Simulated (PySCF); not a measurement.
**C3H10F2N2Si (SMILES NC[C@H]([SiH2]N)C(F)F): density, localisation and related maps**

```yaml
atoms:
  - { symbol: N, position_ang: [-2.2456, 0.1616, -0.7560] }
  - { symbol: C, position_ang: [-1.5860, 0.5059, 0.4845] }
  - { symbol: C, position_ang: [-0.1139, 0.0806, 0.6220] }
  - { symbol: Si, position_ang: [0.9888, 0.7206, -0.8109] }
  - { symbol: N, position_ang: [2.5756, 0.7136, -0.1555] }
  - { symbol: C, position_ang: [-0.0071, -1.4186, 0.7738] }
  - { symbol: F, position_ang: [-0.2397, -2.0771, -0.3950] }
  - { symbol: F, position_ang: [1.2521, -1.7857, 1.1416] }
  - { symbol: H, position_ang: [-2.1982, -0.8365, -0.9272] }
  - { symbol: H, position_ang: [-1.8006, 0.6293, -1.5375] }
  - { symbol: H, position_ang: [-1.6366, 1.5923, 0.5907] }
  - { symbol: H, position_ang: [-2.1741, 0.0633, 1.2981] }
  - { symbol: H, position_ang: [0.2631, 0.4953, 1.5608] }
  - { symbol: H, position_ang: [0.6444, 2.1204, -1.0642] }
  - { symbol: H, position_ang: [0.7513, -0.0919, -2.0119] }
  - { symbol: H, position_ang: [3.3324, 1.0667, -0.7172] }
  - { symbol: H, position_ang: [2.8841, -0.0892, 0.3715] }
  - { symbol: H, position_ang: [-0.6989, -1.8441, 1.5208] }
```

Geometry: GFN2-xTB.

Method: PySCF 2.14.0, CAM-B3LYP/def2-SVPD, SCF density, gas phase.

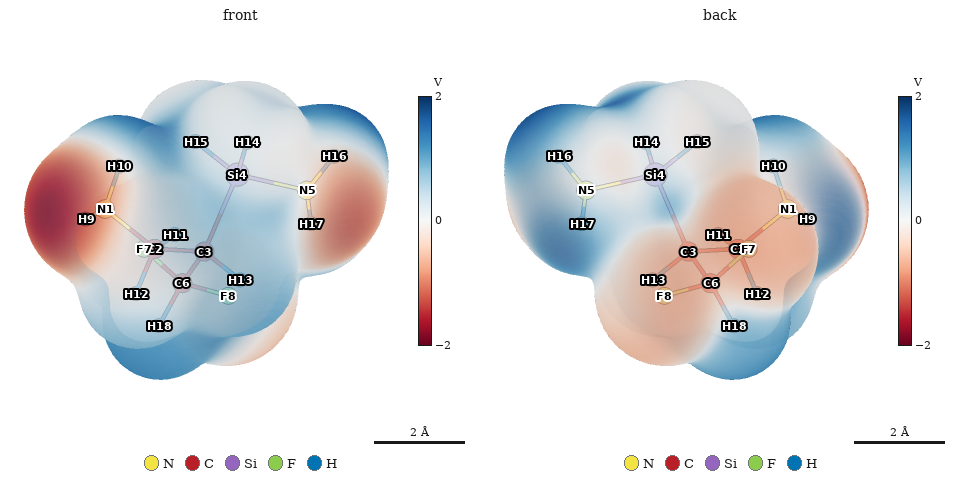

Figure 1. The electrostatic potential painted on the density surface at 0.002 e/bohr³, seen from the front and from behind; the colour scale runs from red (negative) to blue (positive).

Describe the electrostatic potential map.

Answer. The most negative region (about −1.7 V) lies over N1, the most positive (about +1.6 V) over Si4 and H16. N1 is a likely acceptor of a hydrogen bond.

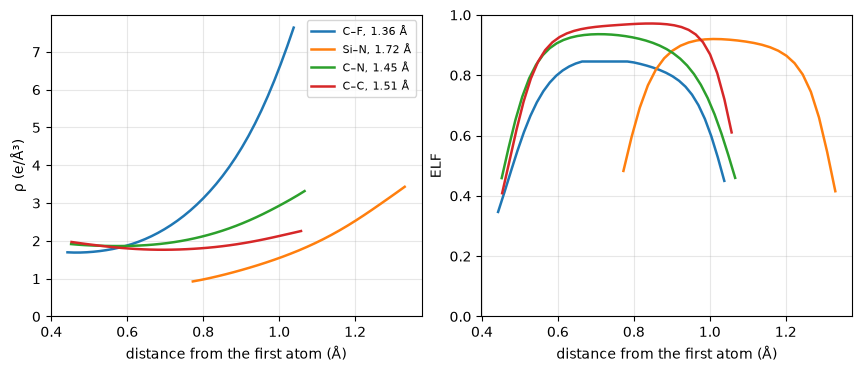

Figure 2. Total electron density and electron localisation function along straight lines between neighbouring atoms. The curves leave out the atomic cores.

What can be read from the curves?

Answer. C–F (1.36 Å): the density is about 2.2 e/Å³ at the midpoint, with its minimum of 1.7 e/Å³ about 0.5 Å from C; the ELF peaks at about 0.85 between the atoms, as expected for a shared but strongly polarised pair.
Si–N (1.72 Å): ρ at the midpoint is about 1.1 e/Å³; the ELF peaks at about 0.90 between the atoms, as expected for a polar covalent bond.
C–N (1.45 Å): the density is about 2 e/Å³ at the midpoint; the ELF peaks at about 0.95 between the atoms; localised, covalent bonding.
C–C (1.51 Å): the density is about 1.8 e/Å³ at the midpoint; the ELF peaks at about 1 between the atoms (a covalent bond).

Time and hardware: the TDDFT CAM-B3LYP/def2-SVPD run behind this (18 atoms in its input) took 2.1 min of wall time on one thread of Arm Neoverse N1, with a peak memory of 1.2 GiB. The host was shared with other jobs.
